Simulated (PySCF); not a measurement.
# C₄H₆F₂O₂Si: what the fields show

The calculation's input:

```
{"job": {"kind": "nmr", "xc": "PBE0", "basis": "pcSseg-1"}, "charge": 0, "multiplicity": 1}
F      3.155215     0.532775     0.357700
C      2.381290    -0.444294    -0.224531
O      1.242567     0.095714    -0.768251
C      0.280692     0.508775     0.176944
C     -0.825237     1.200092    -0.560852
C     -1.990116     0.572511    -0.471843
F     -3.105791     1.021545    -1.066623
Si    -1.796334    -0.974330     0.602535
O     -0.220934    -0.595475     0.873845
H      2.966329    -0.874453    -1.043404
H      2.169074    -1.181172     0.563493
H      0.755009     1.179006     0.912689
H     -0.602311     2.095719    -1.112606
H     -2.492315    -0.906819     1.878812
H     -1.921552    -2.221607    -0.139820
```

Run with:

```sh
OMP_NUM_THREADS=1 python probes_run.py task.json out
```

Geometry: GFN2-xTB.

All numbers below come from PBE0/pcSseg-1, SCF density, gas phase, non-relativistic in PySCF 2.14.0.

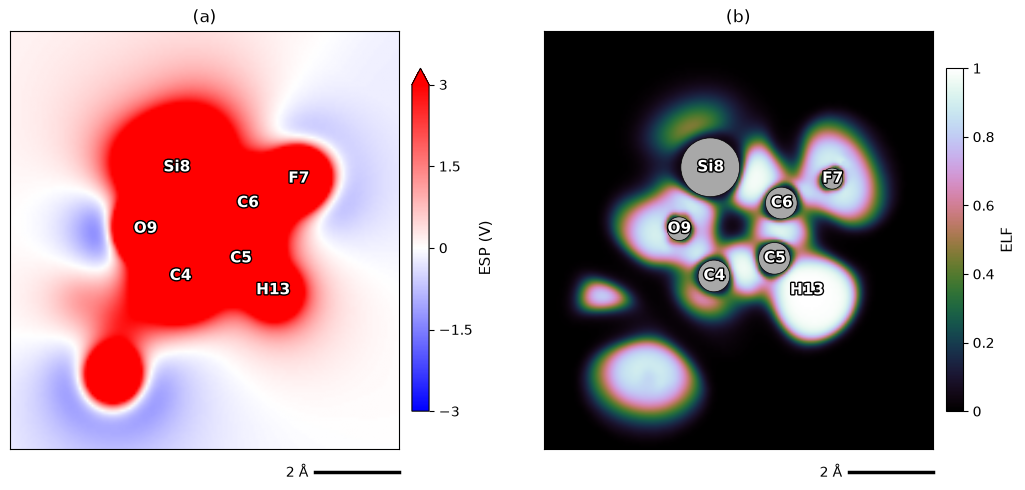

Figure 1. (a) electrostatic potential; (b) ELF on the plane of atoms C4, C5 and H13. Grey discs cover the atomic cores in the ELF map.

Describe what can be read from this map.

- The plane passes through C, F, Si, O and H nuclei.
- C–C (1.33 Å): the ELF peaks at about 0.95 between the atoms; a multiple bond.
- C–F (1.34 Å): the ELF peaks at about 0.85 between the atoms; a polar covalent bond.
- C–O (1.40 Å): the ELF peaks at about 0.90 between the atoms; a shared but strongly polarised pair.
- Si–O (1.64 Å): the ELF peaks at about 0.90 between the atoms; a polar covalent bond.
- C–Si (1.89 Å): the ELF peaks at about 0.95 between the atoms (localised, covalent bonding).
- The ELF also peaks beside F1, O9 and F7, away from the bonds: lone-pair regions.
- In this plane, outside the dense part of the molecule, the potential is most negative (−1.3 V) near O9.

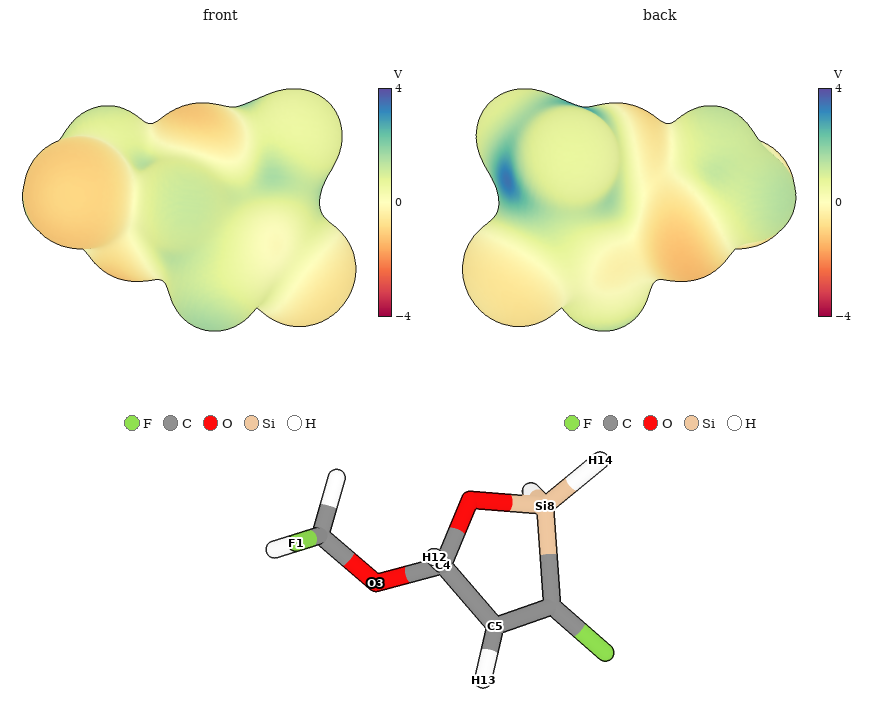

Figure 2. The electrostatic potential painted on the density surface at 0.004 e/bohr³, seen from the front and from behind; the colour scale runs from red (negative) to blue (positive). The bare structure is drawn below in the same view.

Which sites attract a positive test charge, and which a negative one?

A positive charge is drawn to the negative regions and a negative charge to the positive ones. The most negative region (about −1.3 V) lies over O3, the most positive (about +3.1 V) over Si8. O3 is a likely acceptor of a hydrogen bond.

What dipole moment does the calculation give?

Its dipole moment is 1.58 D.

Cost: the PBE0/pcSseg-1 NMR shielding run behind this (15 atoms in its input) took 40 s (wall time) on one thread of Arm Neoverse V1, with a peak memory of 0.83 GiB. The host was shared, so the time is rough.
